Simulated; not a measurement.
**InNH3 (SMILES [NH2][InH]): methods side by side**

The species is InNH3 (5 atoms), meant as a doublet with charge 0. SMILES: `[NH2][InH]`. Geometry: optimised at wB97X-V/def2-SVP. This is one conformer, not always the lowest.

Each level gives the adiabatic ionisation energy (to the singlet cation, shapes relaxed at wB97X-V/def2-SVP, no zero-point term) (eV). The values are calculated.

```csv
level,kind,program,value (eV),CPU time (all runs)
UHF/def2-TZVPP (core potential),Hartree–Fock,unnamed code,6.18,3.2 s
UBLYP/def2-TZVPP (core potential),GGA,unnamed code,6.53,6.4 s
U-r2SCAN/def2-TZVPP (core potential),meta-GGA,unnamed code,6.66,12 s
UB3LYP/def2-TZVPP (core potential),global hybrid,unnamed code,6.68,7 s
UPBE0-D4/def2-TZVPP (core potential),global hybrid,unnamed code,6.57,6.9 s
UCAM-B3LYP/def2-TZVPP (core potential),range-separated hybrid,unnamed code,6.66,7.9 s
UB2PLYP/def2-TZVPP (core potential),double hybrid,unnamed code,6.54,16 s
UMP2/def2-TZVPP (core potential),perturbation theory,unnamed code,6.45,6.5 s
```

Spin-orbit coupling, which can split open shells on such heavy atoms by tenths of an eV, is left out. The values span 6.18 to 6.68 eV. In the correlated wave-function rows the outer d shell of In is correlated, in sets not made for it. In so small a basis fixed costs decide the times, and correlated methods can beat functionals. CPU times are rough (shared hosts).

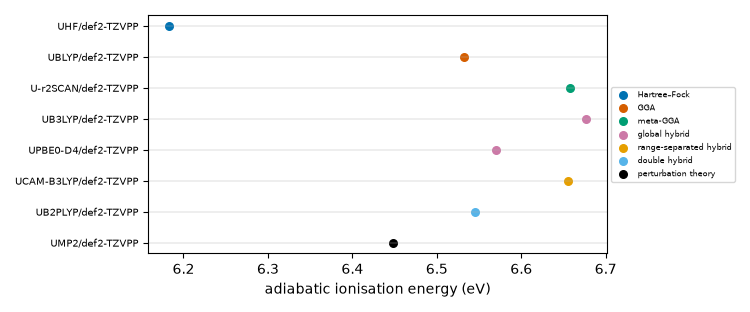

The values of the table, level by level.

Hardware used for the timed run behind this: one thread of Arm Neoverse V1. The machine was shared with other jobs. The program was a development build.
